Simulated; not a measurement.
C8H24Si9

```yaml
atoms:
  - { symbol: C, position_ang: [-1.4817, -2.2274, 2.4322] }
  - { symbol: C, position_ang: [1.0222, -2.3423, -0.0892] }
  - { symbol: C, position_ang: [-1.2783, 2.0362, -2.1564] }
  - { symbol: C, position_ang: [0.9071, -0.1000, -2.1880] }
  - { symbol: C, position_ang: [-1.2749, -0.1999, 0.0063] }
  - { symbol: C, position_ang: [0.9109, -0.2366, 2.1892] }
  - { symbol: C, position_ang: [0.8853, 2.0262, 0.0095] }
  - { symbol: C, position_ang: [3.1139, -0.1288, 0.0253] }
  - { symbol: Si, position_ang: [-2.4203, -1.2540, 1.1008] }
  - { symbol: Si, position_ang: [-2.3724, 0.9140, -1.0826] }
  - { symbol: Si, position_ang: [-0.1546, -1.2638, -1.1156] }
  - { symbol: Si, position_ang: [-0.1725, -1.2377, 3.3829] }
  - { symbol: Si, position_ang: [2.0611, -1.2867, 1.0975] }
  - { symbol: Si, position_ang: [-0.1815, 0.9869, -3.2975] }
  - { symbol: Si, position_ang: [-0.2121, 3.1546, -1.0515] }
  - { symbol: Si, position_ang: [2.0311, 0.9669, -1.0808] }
  - { symbol: Si, position_ang: [-0.1732, 0.8963, 1.1138] }
  - { symbol: H, position_ang: [-2.2269, -2.6203, 3.1576] }
  - { symbol: H, position_ang: [-1.0027, -3.1146, 1.9670] }
  - { symbol: H, position_ang: [1.7068, -2.8660, -0.7930] }
  - { symbol: H, position_ang: [0.4657, -3.1350, 0.4525] }
  - { symbol: H, position_ang: [-1.9438, 2.6746, -2.7804] }
  - { symbol: H, position_ang: [1.5512, -0.7338, -2.8404] }
  - { symbol: H, position_ang: [1.5609, 0.4162, 2.8181] }
  - { symbol: H, position_ang: [1.5132, 2.6647, 0.6727] }
  - { symbol: H, position_ang: [3.8066, -0.7290, -0.6051] }
  - { symbol: H, position_ang: [3.7484, 0.5198, 0.6685] }
  - { symbol: H, position_ang: [-3.2072, -2.2050, 0.2322] }
  - { symbol: H, position_ang: [-3.4000, -0.3355, 1.7878] }
  - { symbol: H, position_ang: [-3.2563, 0.0580, -1.9565] }
  - { symbol: H, position_ang: [-3.2630, 1.7561, -0.2029] }
  - { symbol: H, position_ang: [-1.0259, -2.1255, -1.9987] }
  - { symbol: H, position_ang: [0.6799, -2.1705, 4.2087] }
  - { symbol: H, position_ang: [-0.8702, -0.2910, 4.3270] }
  - { symbol: H, position_ang: [2.9348, -2.1584, 1.9682] }
  - { symbol: H, position_ang: [-1.0364, 0.1303, -4.1991] }
  - { symbol: H, position_ang: [0.6684, 1.8760, -4.1720] }
  - { symbol: H, position_ang: [0.6387, 4.0710, -1.8963] }
  - { symbol: H, position_ang: [-1.0905, 4.0139, -0.1755] }
  - { symbol: H, position_ang: [2.8946, 1.8601, -1.9402] }
  - { symbol: H, position_ang: [-1.0566, 1.7401, 2.0038] }
```

Geometry: PBE-D4/def2-SVP; not at a stationary point (largest force 0.5 eV/Å).

These are results of RKS PBE0-D4/def2-TZVP, not measurements.

### What will maps of the electron density and electron localisation function show?

C–Si (1.90 Å): ρ at the midpoint is about 0.91 e/Å³; the ELF peaks at about 0.95 between the atoms (a covalent bond).
C–H (1.11 Å): ρ is about 1.8 e/Å³ halfway; the ELF climbs to about 1 towards the hydrogen, as it does in any bond to H (a covalent bond by its length).
Si–H (1.51 Å): ρ is about 0.79 e/Å³ halfway; the ELF climbs to about 1 towards the hydrogen.

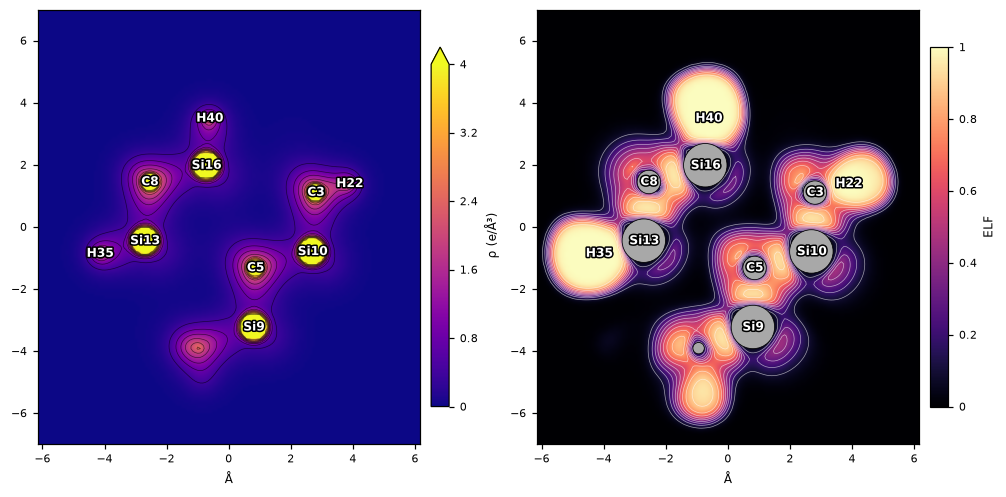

Computed electron density and electron localisation function on the plane of atoms Si10, C3 and H22, in this order. Grey discs cover the atomic cores in the ELF map. 

Timing: the PBE0-D4/def2-TZVP single point behind this (41 atoms in its input) needed 7 s of wall time on one NVIDIA H100 GPU, with 2 threads of AMD EPYC 7R13. Command: `dft run in.yaml --threads 2 --pin off --events-out ev --progress --plain --max-ram 22528MiB --backend cuda --devices 0, --max-vram 18GiB`. The host and GPU were shared, and the program was a development build.
